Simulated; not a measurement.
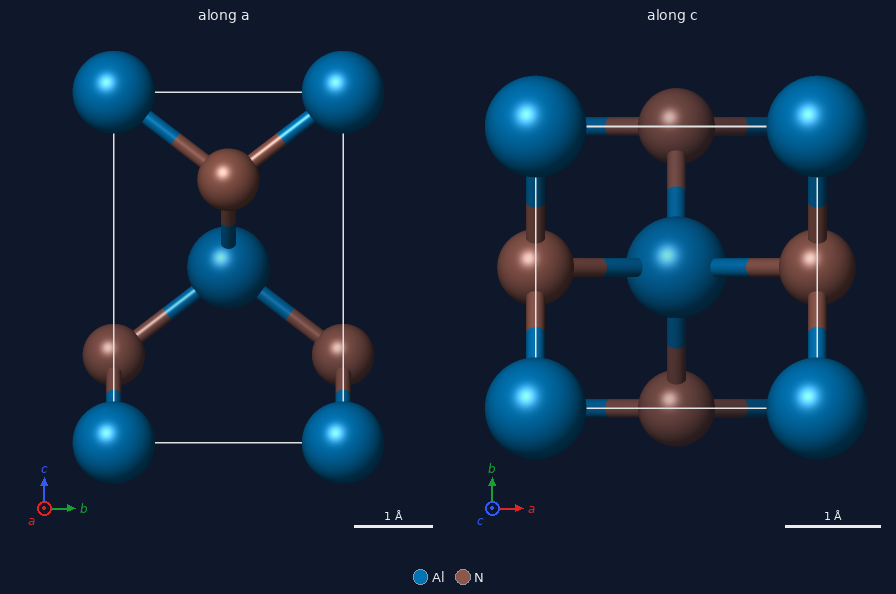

An orthographic ball-and-stick view of the structure, along the a axis and along the c axis. The parallelepiped is the conventional unit cell.

AlN, space group I-4m2 (No. 119), a = 2.97 Å, b = 2.97 Å, c = 4.54 Å, α = 90.00°, β = 90.00°, γ = 90.00°.

Level of theory and settings: unnamed code, DFT, r2SCAN, plane waves, PAW, plane-wave cutoff 500 eV, k-points about 0.32 Å⁻¹ apart, no spin polarisation.

> Is the electronic structure metallic or gapped?

An insulator at this level, with a gap of 3.69 eV, indirect; the smallest direct gap is 5.08 eV.

> What is the clamped-ion dielectric constant?

ε∞ averages 4.2.

The cell started as a structure type filled with these elements by a generator (whether the compound takes this form wasn't checked). The cell was then strained or its atoms displaced on purpose. It was run through an electronic-structure code as a DFT input.

Run time: the run behind this (2 atoms in its input) took 25 s on 2 threads of AMD EPYC 7R13 (Zen 3), with a peak memory of 0.88 GiB. The host was shared with other jobs. The program was a development build.
